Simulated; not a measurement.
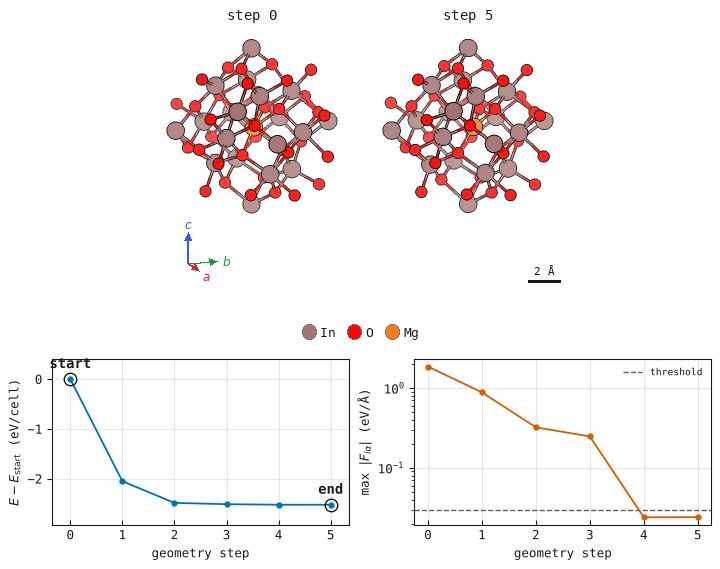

First and last geometry of a relaxation of a defect cell of composition In31O47Mg (cell charge +1), with the history of the run. The picture is a ball-and-stick view of the atoms within 5.8 Å of the atom that moves most (axes of the cell of the calculation (origin shifted)), seen slightly off an axis.

Theory: DFT, PBEsol, PAW, plane waves. Set-up: plane-wave cutoff 420 eV; k-point mesh 1 × 1 × 1; mesh shifted by (0.25, 0.25, 0.25); no spin polarisation; atoms relaxed in a fixed cell; force threshold 0.03 eV/Å; at most 80 steps.

### Did the run converge, and what did it change?

It converged. The largest move is that of the Mg atom, 0.30 Å along [3 3 1]. By element the largest moves are Mg 0.30 Å, O 0.30 Å, In 0.24 Å. The lattice vectors keep their values. Among the contacts that change: Mg–O 2.259 → 2.025 Å, Mg–O 2.310 → 2.116 Å, Mg–O 2.247 → 2.103 Å, In–O 2.176 → 2.310 Å. Bond angles that change, for instance: In–O–Mg 97.5° → 121.2°, O–Mg–O 163.9° → 144.1°, O–Mg–O 112.9° → 126.7°. After 5 geometry steps the energy has fallen by 2.520 eV per cell of the calculation. Largest force component: 1.8 eV/Å at the start, 0.024 eV/Å at the end.

Limits of the set-up: the cell is charged, on a uniform background, and energies carry no finite-size correction.

Time and hardware: the PBEsol relaxation behind this (79 atoms in its input) took 7.8 s (wall time) on one NVIDIA GB300 GPU, with 8 threads of Arm Neoverse V2. Launch command: `dft run in.yaml --threads 8 --pin off --max-ram 118750MiB --runs-dir r --events-out ev --progress --plain --backend cuda --devices 0,`. The host was shared with other jobs. The program was a development build.
